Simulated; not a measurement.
# Mg on the Co(0001) surface

Mg atoms on one face of a Co(0001) slab of four planes, one for every four atoms of the outermost plane. The atoms were relaxed with PBE. Deeper planes are drawn paler.

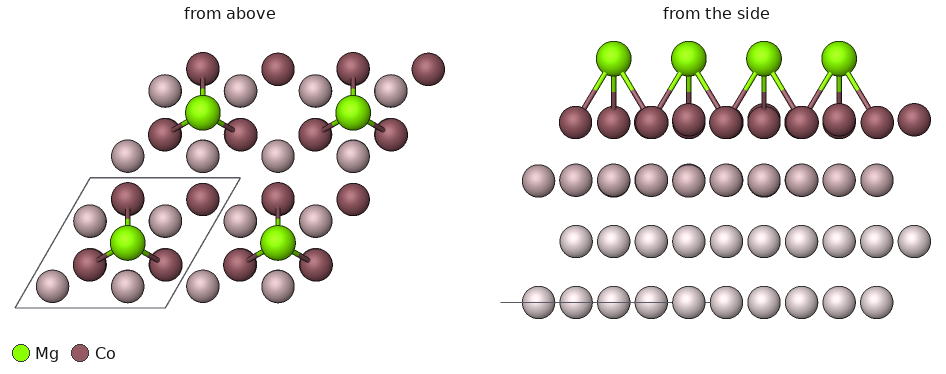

Each Mg sits in a hollow between three atoms, 2.11 Å above the outermost plane of Co, with Mg–Co distances of 2.59 Å. No atom of the second plane lies below it, which makes it the fcc hollow. Whether another site would be lower in energy isn't told by this run.

The run (relaxation of atoms and DOS, PBE, spin-polarised, MgCo16, 17 atoms, k-mesh 7×7×1, cutoff 420 eV) took 11 min on 4 threads of Arm Neoverse V2, shared host.
